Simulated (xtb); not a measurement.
# C3H7CuO: energy and gradient calculation

- system: C3H7CuO (Cu(C2H4)(OMe)), SMILES C[O][Cu]1<-[CH2]=[CH2]->1
- method: GFN-FF (xtb 6.7.1)

The geometry comes from this level: GFN2-xTB.

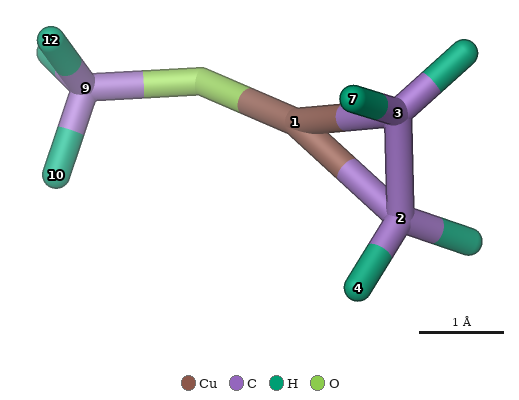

**Figure 1.** The input geometry (stick view, seen at a tilt; atoms are numbered from 1 in the order of the input). Sticks mark near contacts. Bond lengths as drawn: Cu–O 1.70 Å, C–C 1.39 Å, C–Cu 1.94 Å, C–H 1.08 to 1.10 Å and C–O 1.38 Å.

**Input (geom.xyz)**
```
12
Cu(C2H4)(OMe)
Cu     0.037540    -0.407590     0.080160
C     -0.649620    -0.524740     1.888030
C      0.733430    -0.448520     1.888250
H     -1.243140     0.344980     2.134710
H     -1.141270    -1.475510     2.041260
H      1.325880    -1.339700     2.044700
H      1.227280     0.480790     2.137480
O      0.018120    -0.384180    -1.620320
C     -0.060400     0.710080    -2.462710
H     -0.994030     1.273460    -2.316240
H     -0.031860     0.364360    -3.504280
H      0.778080     1.406580    -2.311050
```

**File .CHRG**
```
0
```

**File .UHF**
```
0
```

Launched with:
```bash
xtb geom.xyz --grad --gfnff > geom.out 2> xtb.err
```

**The program's output**
```
* xtb version 6.7.1
   ID    Z sym.   atoms
    1   29 Cu     1
    2    6 C      2, 3, 9
    3    1 H      4-7, 10-12
    4    8 O      8

           -------------------------------------------------
          |                Calculation Setup                |
           -------------------------------------------------

          program call               : xtb geom.xyz --grad --gfnff
          coordinate file            : geom.xyz
          omp threads                :                     1

          charge from .CHRG file: 0

          ==================== Thresholds ====================
          CN  :   150.00000
          rep :   500.00000
          disp:  2500.00000
          HB1 :   250.00000
          HB2 :   450.00000

          Pauling EN used:
          Z : 1  EN :  2.20
          Z : 6  EN :  2.55
          Z : 8  EN :  3.44
          Z :29  EN :  1.90
          electric field strengths (au): 0.000

           -------------------------------------------------
          |           Force Field Initialization            |
           -------------------------------------------------

          distances ...
          ----------------------------------------
          generating topology and atomic info file ...
          pair mat ...
          computing topology distances matrix with Floyd-Warshall algo ...
          making topology EEQ charges ...
          #fragments for EEQ constrain: 1
          ----------------------------------------
          generating topology and atomic info file ...
          pair mat ...
          computing topology distances matrix with Floyd-Warshall algo ...
          making topology EEQ charges ...
          #fragments for EEQ constrain: 1
          rings ...
          # BATM   38
          # H in HB   4

  atom   neighbors  erfCN metchar sp-hybrid imet pi  qest     coordinates
    1  Cu      3    2.75   0.06         2    2    0   0.217    0.070940   -0.770233    0.151480
    2  C       3    3.47   0.00         2    0    1  -0.073   -1.227604   -0.991615    3.567860
    3  C       3    3.47   0.00         2    0    1  -0.073    1.385982   -0.847580    3.568275
    4  H       1    0.97   0.00         0    0    0   0.039   -2.349194    0.651918    4.034017
    5  H       1    0.97   0.00         0    0    0   0.039   -2.156688   -2.788310    3.857422
    6  H       1    0.97   0.00         0    0    0   0.039    2.505550   -2.531666    3.863923
    7  H       1    0.97   0.00         0    0    0   0.039    2.319223    0.908561    4.039252
    8  O       2    1.91   0.00         3    0    0  -0.371    0.034242   -0.725995   -3.061961
    9  C       4    3.50   0.00         3    0    0   0.041   -0.114139    1.341857   -4.653847
   10  H       1    0.97   0.01         0    0    0   0.034   -1.878444    2.406491   -4.377059
   11  H       1    0.97   0.00         0    0    0   0.034   -0.060207    0.688541   -6.622129
   12  H       1    0.97   0.01         0    0    0   0.034    1.470358    2.658051   -4.367252

          #atoms :   12
          #bonds :   12
          #angl  :   16
          #tors  :   11
          #nmol  :   1
          #optfrag :   1
           -------------------------------------------------
          |                   G F N - F F                   |
          |          A general generic force-field          |
          |                  Version 1.0.3                  |
           -------------------------------------------------
          Number of HB bonds (bound hydrogen)     8
          Number of HB bonds (unbound hydrogen)   4
          Number of XB bonds                      0

 E+G (total)                   0 d,  0 h,  0 min,  0.000 sec
 distance/D3 list               ...        0 min,  0.000 sec (  1.004%)
 non bonded repulsion           ...        0 min,  0.000 sec (  6.601%)
 dCN                            ...        0 min,  0.000 sec (  4.944%)
 EEQ energy and q               ...        0 min,  0.000 sec ( 15.471%)
 D3                             ...        0 min,  0.000 sec ( 11.101%)
 EEQ gradient                   ...        0 min,  0.000 sec (  2.879%)
 bonds                          ...        0 min,  0.000 sec (  8.279%)
 bend and torsion               ...        0 min,  0.000 sec ( 15.103%)
 bonded ATM                     ...        0 min,  0.000 sec (  3.866%)
 HB/XB (incl list setup)        ...        0 min,  0.000 sec ( 23.601%)

         :::::::::::::::::::::::::::::::::::::::::::::::::::::
         ::                     SUMMARY                     ::
         :::::::::::::::::::::::::::::::::::::::::::::::::::::
         :: total energy              -1.672980640965 Eh    ::
         :: gradient norm              0.423899781001 Eh/a0 ::
         ::.................................................::
         :: bond energy               -1.817044119311 Eh    ::
         :: angle energy               0.002145683044 Eh    ::
         :: torsion energy             0.002426996430 Eh    ::
         :: repulsion energy           0.194908772924 Eh    ::
         :: electrostat energy        -0.051833871574 Eh    ::
         :: dispersion energy         -0.004708879075 Eh    ::
         :: HB energy                 -0.000000000009 Eh    ::
         :: XB energy                  0.000000000000 Eh    ::
         :: bonded atm energy          0.001124776605 Eh    ::
         :: external energy            0.000000000000 Eh    ::
         :: add. restraining           0.000000000000 Eh    ::
         :: total charge               0.000000000000 e     ::
         :::::::::::::::::::::::::::::::::::::::::::::::::::::

           -------------------------------------------------
          |                Property Printout                |
           -------------------------------------------------

molecular dipole:
                 x           y           z       tot (Debye)
 q only:       -0.024       0.413       0.458       1.569

           -------------------------------------------------
          | TOTAL ENERGY               -1.672980640965 Eh   |
          | GRADIENT NORM               0.423899781001 Eh/α |
           -------------------------------------------------
########################################################################
[WARNING] Runtime exception occurred
-1- gfnff_setup: Could not read topology file.
########################################################################

------------------------------------------------------------------------
------------------------------------------------------------------------
 total:
 *  cpu-time:     0 d,  0 h,  0 min,  0.004 sec
 * ratio c/w:     0.998 speedup
 SCF:
 *  cpu-time:     0 d,  0 h,  0 min,  0.001 sec
 * ratio c/w:     0.999 speedup
```

**Key numbers**

- outcome: converged
- total energy: −1.672981 hartree
- dispersion energy: −0.004709 hartree
- largest force: 15.936 eV/Å
- dipole moment: 1.57 D
- hardware: 1 thread of Arm Neoverse N1, 98 GiB of memory available, shared host
- peak memory: 0.074 GiB
